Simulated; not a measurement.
# The band structure of 1T-SnS₂ monolayer

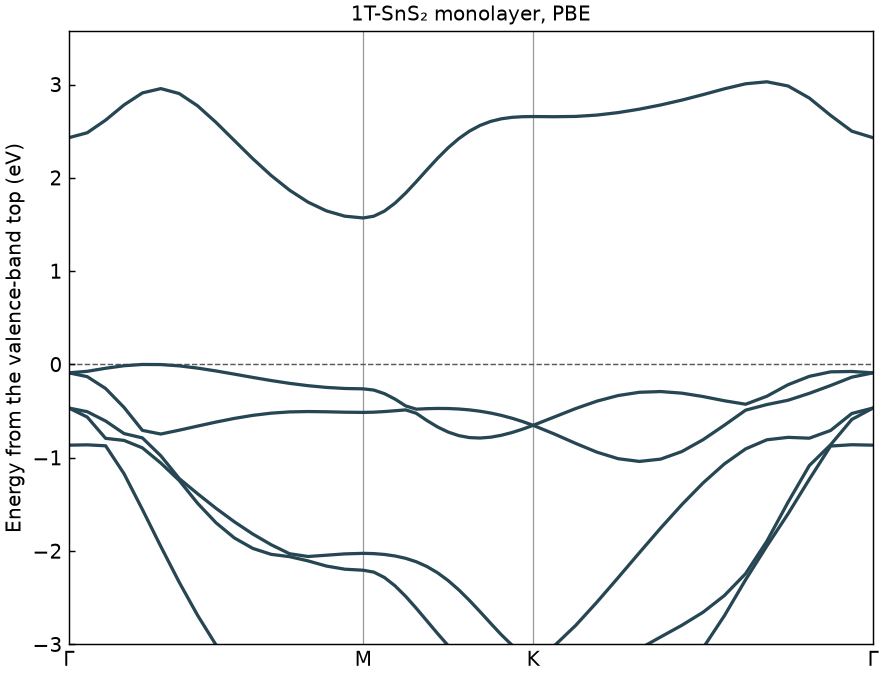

1T-SnS₂ monolayer, with a = 3.665 Å in the plane. The bands below were taken from a PBE calculation by the program (a plane-wave cutoff of 420 eV and 18 × 18 × 1 k-points). Zero is the top of the valence band.

Along this path the valence-band top lies between Γ and M (about 25 % of the way from Γ) and the conduction-band bottom at M. The gap between them is 1.57 eV and indirect; the smallest vertical gap is 1.83 eV, at M. Gaps from PBE tend to fall short of measured ones, often by a third or more. Spin–orbit coupling is left out.

```
point  highest filled (eV)  lowest empty (eV)  difference (eV)
    Γ                −0.09               2.43             2.52
    M                −0.26               1.57             1.83
    K                −0.65               2.66             3.31
```

Cost of the run (SCF, bands and DOS, PBE-D3(BJ), SnS2, 3 atoms, k-mesh 18×18×1, cutoff 420 eV): 13 s of wall time on 2 threads of Arm Neoverse V2, shared host.
